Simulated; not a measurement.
Geometry relaxation of CHClFNSi

- system: CHClFNSi
- method: B3LYP/def2-SVP, RKS

Figures and captions count atoms from 1; the log counts them from 0 in places.

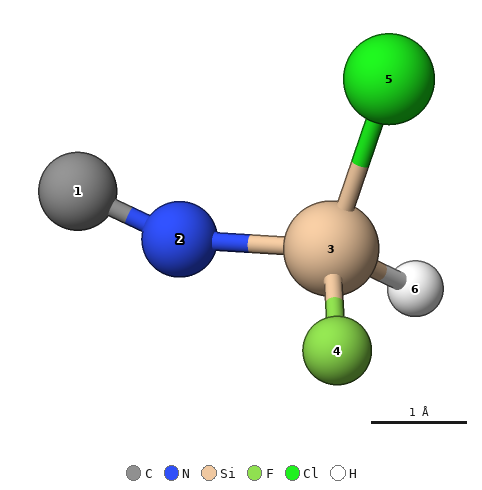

The starting structure (ball-and-stick view, seen at a tilt; atoms are numbered from 1 in the order of the input). Bond lengths as drawn: Cl–Si 2.03 Å, C–N 1.20 Å, F–Si 1.58 Å, H–Si 1.47 Å and N–Si 1.69 Å.

Input file:
```yaml
crystal:
  periodic: [false, false, false]
  atoms:
    - {symbol: C, position_ang: [0.512200, -1.559700, 0.874600]}
    - {symbol: N, position_ang: [0.199300, -0.771000, 0.028300]}
    - {symbol: Si, position_ang: [-0.274200, 0.722000, -0.596700]}
    - {symbol: F, position_ang: [0.917700, 1.292700, -1.464400]}
    - {symbol: Cl, position_ang: [-0.652900, 2.033600, 0.904000]}
    - {symbol: H, position_ang: [-1.456100, 0.571700, -1.450200]}
basis:
  gaussian:
    orbitals: def2-SVP
hamiltonian:
  xc: {name: B3LYP}
relax: {}
```

Run on 1 thread of Arm Neoverse V1, 24 GiB of memory available, shared host.

Launch command:
```bash
dft run run.yaml --threads 1 --pin off --max-ram 3480MiB --events-out events.jsonl --progress --plain --runs-dir runs
```

What the program printed:
```
The last accepted step is kept in runs//last_step.txt (removed where the run ends without a failure and the disk answers)
Functional definition: B3LYP
  name "B3LYP"
  parameter a0 = 0.2
  parameter ax = 0.72
  parameter ac = 0.81
  exchange = (1 - a0 - ax)*slater_x + ax*b88_x + a0*exact_x
  correlation = (1 - ac)*vwn_rpa_c + ac*lyp_c
858 factors; integrals over basis functions are off by at most 3.2e-4 eV
mean field evaluation 1: about -25648.7318 eV, gradient 4.8e1 eV
mean field evaluation 2: about -25643.4459 eV, gradient 7.2e1 eV
mean field evaluation 4: about -25652.8182 eV, gradient 4.0e0 eV
mean field evaluation 8: about -25652.8627 eV, gradient 3.8e-2 eV
mean field -25652.86265742 eV, -942.7253145254 hartree, gradient 6.5e-5 eV, S^2 0.000000; 0 other end points of the search recorded, 0 dependent functions left out
the calculation of the forces begins
reference -25652.86286447 eV, -942.7253221342 hartree; 27, 27 occupied and 56, 56 virtual orbitals, 858 factors
relax step   1: F+E_penalty+E_count = -25652.86265742 eV  Δ(F+E_penalty+E_count) = +0.000e0 eV  max|allowed force component| = 1.976e0 eV/Å  Δτ_max = 0.0000 Å  (25 SCF iters, accepted)
these checks for a lower state are left out or cut short: starts, cluster_reference, orbital_swaps, neighbouring_geometries, increment
858 factors; integrals over basis functions are off by at most 3.3e-4 eV
mean field evaluation 16: about -25652.9137 eV, gradient 1.7e-2 eV
mean field -25652.92847128 eV, -942.7277331402 hartree, gradient 2.5e-5 eV, S^2 0.000000; 0 other end points of the search recorded, 0 dependent functions left out
the calculation of the forces begins
reference -25652.92867853 eV, -942.7277407563 hartree; 27, 27 occupied and 56, 56 virtual orbitals, 858 factors
relax step   2: F+E_penalty+E_count = -25652.92847128 eV  Δ(F+E_penalty+E_count) = -6.581e-2 eV  max|allowed force component| = 7.428e-1 eV/Å  Δτ_max = 0.0265 Å  (30 SCF iters, accepted)
these checks for a lower state are left out or cut short: starts, cluster_reference, orbital_swaps, neighbouring_geometries, increment
858 factors; integrals over basis functions are off by at most 3.4e-4 eV
mean field -25652.95912837 eV, -942.7288597675 hartree, gradient 2.7e-5 eV, S^2 0.000000; 0 other end points of the search recorded, 0 dependent functions left out
the calculation of the forces begins
reference -25652.95933553 eV, -942.7288673804 hartree; 27, 27 occupied and 56, 56 virtual orbitals, 858 factors
relax step   3: F+E_penalty+E_count = -25652.95912837 eV  Δ(F+E_penalty+E_count) = -3.066e-2 eV  max|allowed force component| = 3.093e-1 eV/Å  Δτ_max = 0.0345 Å  (30 SCF iters, accepted)
these checks for a lower state are left out or cut short: starts, cluster_reference, orbital_swaps, neighbouring_geometries, increment
858 factors; integrals over basis functions are off by at most 3.3e-4 eV
mean field evaluation 32: about -25652.9714 eV, gradient 5.1e-5 eV
mean field -25652.97136746 eV, -942.7293095458 hartree, gradient 7.1e-6 eV, S^2 0.000000; 0 other end points of the search recorded, 0 dependent functions left out
the calculation of the forces begins
reference -25652.97157443 eV, -942.7293171516 hartree; 27, 27 occupied and 56, 56 virtual orbitals, 858 factors
relax step   4: F+E_penalty+E_count = -25652.97136746 eV  Δ(F+E_penalty+E_count) = -1.224e-2 eV  max|allowed force component| = 4.141e-1 eV/Å  Δτ_max = 0.0332 Å  (32 SCF iters, accepted)
these checks for a lower state are left out or cut short: starts, cluster_reference, orbital_swaps, neighbouring_geometries, increment
858 factors; integrals over basis functions are off by at most 3.3e-4 eV
mean field -25652.98628349 eV, -942.7298576995 hartree, gradient 1.1e-5 eV, S^2 0.000000; 0 other end points of the search recorded, 0 dependent functions left out
the calculation of the forces begins
reference -25652.98648953 eV, -942.7298652714 hartree; 27, 27 occupied and 56, 56 virtual orbitals, 858 factors
relax step   5: F+E_penalty+E_count = -25652.98628349 eV  Δ(F+E_penalty+E_count) = -1.492e-2 eV  max|allowed force component| = 8.313e-1 eV/Å  Δτ_max = 0.0453 Å  (30 SCF iters, accepted)
these checks for a lower state are left out or cut short: starts, cluster_reference, orbital_swaps, neighbouring_geometries, increment
858 factors; integrals over basis functions are off by at most 3.4e-4 eV
mean field -25653.00956121 eV, -942.7307131401 hartree, gradient 1.4e-5 eV, S^2 0.000000; 0 other end points of the search recorded, 0 dependent functions left out
the calculation of the forces begins
reference -25653.00976725 eV, -942.7307207120 hartree; 27, 27 occupied and 56, 56 virtual orbitals, 858 factors
relax step   6: F+E_penalty+E_count = -25653.00956121 eV  Δ(F+E_penalty+E_count) = -2.328e-2 eV  max|allowed force component| = 6.088e-2 eV/Å  Δτ_max = 0.1120 Å  (29 SCF iters, accepted)
these checks for a lower state are left out or cut short: starts, cluster_reference, orbital_swaps, neighbouring_geometries, increment
858 factors; integrals over basis functions are off by at most 3.6e-4 eV
mean field -25653.00993410 eV, -942.7307268436 hartree, gradient 2.4e-5 eV, S^2 0.000000; 0 other end points of the search recorded, 0 dependent functions left out
the calculation of the forces begins
reference -25653.01014016 eV, -942.7307344161 hartree; 27, 27 occupied and 56, 56 virtual orbitals, 858 factors
relax step   7: F+E_penalty+E_count = -25653.00993410 eV  Δ(F+E_penalty+E_count) = -3.729e-4 eV  max|allowed force component| = 3.551e-2 eV/Å  Δτ_max = 0.0230 Å  (30 SCF iters, accepted)
these checks for a lower state are left out or cut short: starts, cluster_reference, orbital_swaps, neighbouring_geometries, increment
858 factors; integrals over basis functions are off by at most 3.5e-4 eV
mean field -25653.01009243 eV, -942.7307326620 hartree, gradient 9.6e-6 eV, S^2 0.000000; 0 other end points of the search recorded, 0 dependent functions left out
the calculation of the forces begins
reference -25653.01029849 eV, -942.7307402347 hartree; 27, 27 occupied and 56, 56 virtual orbitals, 858 factors
relax step   8: F+E_penalty+E_count = -25653.01009243 eV  Δ(F+E_penalty+E_count) = -1.583e-4 eV  max|allowed force component| = 6.428e-3 eV/Å  Δτ_max = 0.0056 Å  (25 SCF iters, accepted)
858 factors; integrals over basis functions are off by at most 3.5e-4 eV
mean field evaluation 64: about -25653.0101 eV, gradient 9.6e-6 eV
```

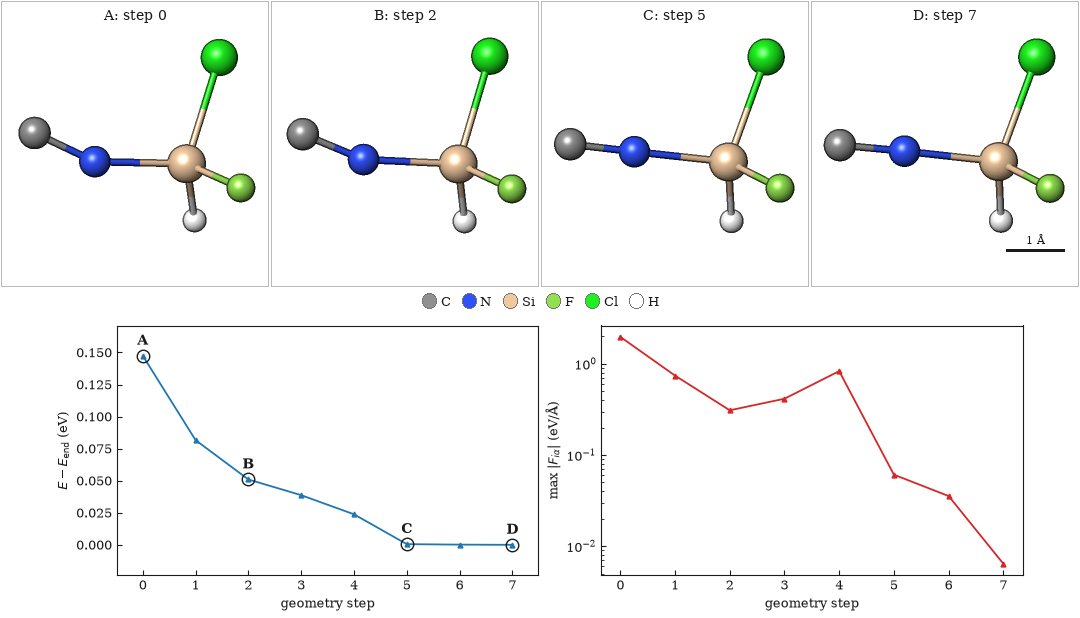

Frames of the relaxation (ball-and-stick view, seen at a tilt) above the curves, on which the letters mark them (the first geometry is step 0 here and step 1 in the log).

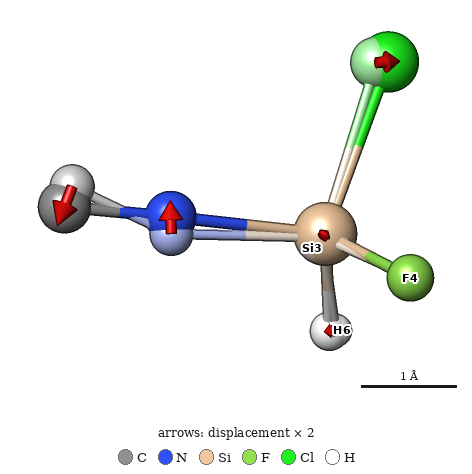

Start (faint) and end (solid) with the displacements as red arrows, magnified 2 times (ball-and-stick view, seen at a tilt). The two geometries are laid on each other by the best rigid fit. The atom that moves furthest after the best rigid fit is C1 (0.23 Å). By element the largest moves are C 0.23 Å, N 0.18 Å, Cl 0.14 Å, H 0.06 Å, Si 0.05 Å, F 0.03 Å. Among the contacts that change: N2–Si3 1.686 → 1.737 Å, Si3–F4 1.581 → 1.609 Å, C1–N2 1.198 → 1.182 Å, Si3–Cl5 2.029 → 2.042 Å. Among the angles that change: C1–N2–Si3 156.6° → 178.4°. The energy falls by 0.147 eV in 7 geometry steps. The largest force component goes from 2 to 0.0064 eV/Å. (Atoms are counted from 1 in the order of the input.)

```
mean field -25653.01009243 eV, -942.7307326620 hartree, gradient 9.6e-6 eV, S^2 0.000000; 1 other end points of the search recorded, 0 dependent functions left out
the calculation of the forces begins
reference -25653.01029849 eV, -942.7307402347 hartree; 27, 27 occupied and 56, 56 virtual orbitals, 858 factors
Total energy: -25653.01029849 eV, -942.7307402347 hartree
Atom 0 at     0.526387    -1.721946     0.709910 Å, force     0.001068    -0.001025     0.001660 eV/Å
Atom 1 at     0.212775    -0.704665     0.195119 Å, force    -0.001356     0.001140    -0.001610 eV/Å
Atom 2 at    -0.290630     0.768705    -0.574692 Å, force     0.005324     0.005122     0.006428 eV/Å
Atom 3 at     0.947369     1.276251    -1.468315 Å, force    -0.003156    -0.002398    -0.001315 eV/Å
Atom 4 at    -0.694787     2.158762     0.864993 Å, force    -0.000992    -0.004588    -0.003216 eV/Å
Atom 5 at    -1.455113     0.512193    -1.431415 Å, force    -0.000889     0.001749    -0.001946 eV/Å
Dipole moment:    -0.334830     0.269067    -0.212853 e Å
```

Trajectory as extended XYZ (Å, eV, eV/Å), 8 frames, from step=1 to step=8:
```
6
Properties=species:S:1:pos:R:3:forces:R:3 step=1 energy=-25652.86266
C     0.5122   -1.5597    0.8746   -0.3229   0.6397  -1.1190
N     0.1993   -0.7710    0.0283    0.8193  -1.9757   1.9425
Si   -0.2742    0.7220   -0.5967   -1.3115   0.8512  -0.4991
F     0.9177    1.2927   -1.4644    0.9436   0.3524  -0.6341
Cl   -0.6529    2.0336    0.9040   -0.0548   0.1990   0.3498
H    -1.4561    0.5717   -1.4502   -0.0737  -0.0666  -0.0401
6
Properties=species:S:1:pos:R:3:forces:R:3 step=2 energy=-25652.92847
C     0.5112   -1.5634    0.8734   -0.0075  -0.1424  -0.2597
N     0.2013   -0.7727    0.0456    0.2727  -0.5147   0.7405
Si   -0.2822    0.7330   -0.6087   -0.7428   0.5450  -0.0985
F     0.9293    1.2943   -1.4789    0.4731   0.1815  -0.3186
Cl   -0.6509    2.0370    0.9302    0.0098  -0.0669  -0.0813
H    -1.4627    0.5611   -1.4660   -0.0053  -0.0025   0.0177
6
Properties=species:S:1:pos:R:3:forces:R:3 step=3 energy=-25652.95913
C     0.5194   -1.5963    0.8668    0.0293  -0.2102  -0.1284
N     0.2071   -0.7781    0.0702   -0.0245   0.3093   0.2248
Si   -0.2888    0.7471   -0.6107   -0.0667  -0.0103  -0.0255
F     0.9411    1.2989   -1.4887    0.0066  -0.0203   0.0017
Cl   -0.6619    2.0517    0.9225    0.0237  -0.0521  -0.0809
H    -1.4709    0.5661   -1.4645    0.0315  -0.0164   0.0083
6
Properties=species:S:1:pos:R:3:forces:R:3 step=4 energy=-25652.97137
C     0.5233   -1.6219    0.8461    0.0067  -0.1290  -0.1529
N     0.2073   -0.7677    0.0900   -0.0805   0.4141   0.1561
Si   -0.2952    0.7587   -0.6053    0.2199  -0.2298  -0.0642
F     0.9448    1.2954   -1.4885   -0.1605  -0.0516   0.1094
Cl   -0.6655    2.0706    0.9177    0.0041  -0.0233  -0.0661
H    -1.4688    0.5542   -1.4645    0.0103   0.0196   0.0176
6
Properties=species:S:1:pos:R:3:forces:R:3 step=5 energy=-25652.98628
C     0.5113   -1.6459    0.8096    0.2201  -0.7222   0.3594
N     0.2106   -0.7454    0.1161   -0.2066   0.8313  -0.3114
Si   -0.2883    0.7626   -0.5996    0.1278  -0.1030  -0.0404
F     0.9459    1.2975   -1.4891   -0.1198  -0.0464   0.0854
Cl   -0.6720    2.0887    0.9060    0.0093   0.0054  -0.0476
H    -1.4614    0.5318   -1.4475   -0.0309   0.0350  -0.0455
6
Properties=species:S:1:pos:R:3:forces:R:3 step=6 energy=-25653.00956
C     0.5355   -1.7108    0.7216   -0.0193   0.0139  -0.0230
N     0.2036   -0.7086    0.1883    0.0343  -0.0609   0.0371
Si   -0.2943    0.7657   -0.5791    0.0000   0.0596   0.0388
F     0.9471    1.2741   -1.4664    0.0130   0.0000  -0.0257
Cl   -0.6888    2.1495    0.8710   -0.0140  -0.0104  -0.0231
H    -1.4572    0.5194   -1.4398   -0.0139  -0.0023  -0.0041
6
Properties=species:S:1:pos:R:3:forces:R:3 step=7 energy=-25653.00993
C     0.5266   -1.7245    0.7054   -0.0032   0.0036   0.0015
N     0.2108   -0.7053    0.1958    0.0135   0.0189   0.0072
Si   -0.2893    0.7708   -0.5722   -0.0297  -0.0355  -0.0237
F     0.9479    1.2761   -1.4680    0.0023   0.0021   0.0072
Cl   -0.6964    2.1638    0.8633    0.0068  -0.0083   0.0010
H    -1.4537    0.5084   -1.4288    0.0103   0.0192   0.0069
6
Properties=species:S:1:pos:R:3:forces:R:3 step=8 energy=-25653.01009
C     0.5264   -1.7219    0.7099    0.0011  -0.0010   0.0017
N     0.2128   -0.7047    0.1951   -0.0014   0.0011  -0.0016
Si   -0.2906    0.7687   -0.5747    0.0053   0.0051   0.0064
F     0.9474    1.2763   -1.4683   -0.0032  -0.0024  -0.0013
Cl   -0.6948    2.1588    0.8650   -0.0010  -0.0046  -0.0032
H    -1.4551    0.5122   -1.4314   -0.0009   0.0017  -0.0019
```

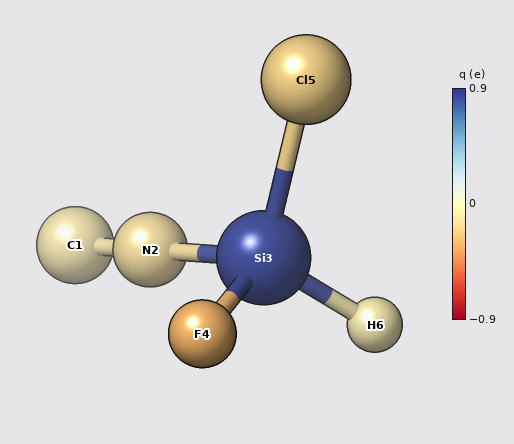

Mulliken charges, as the colour of each atom (ball-and-stick view, seen at a tilt; atoms are numbered from 1 in the order of the input). By element: C −0.11, N −0.16, Si +0.86, F −0.30, Cl −0.20 and H −0.08 e.

Key numbers:

| quantity | value |
| --- | --- |
| outcome | converged |
| total energy | −942.730740 hartree |
| basis functions | 83 |
| largest force | 0.010 eV/Å |
| SCF solution under orbital rotations | stable |
| dipole moment | 2.30 D |
| wall time | 33 s |
| peak memory | 0.17 GiB |
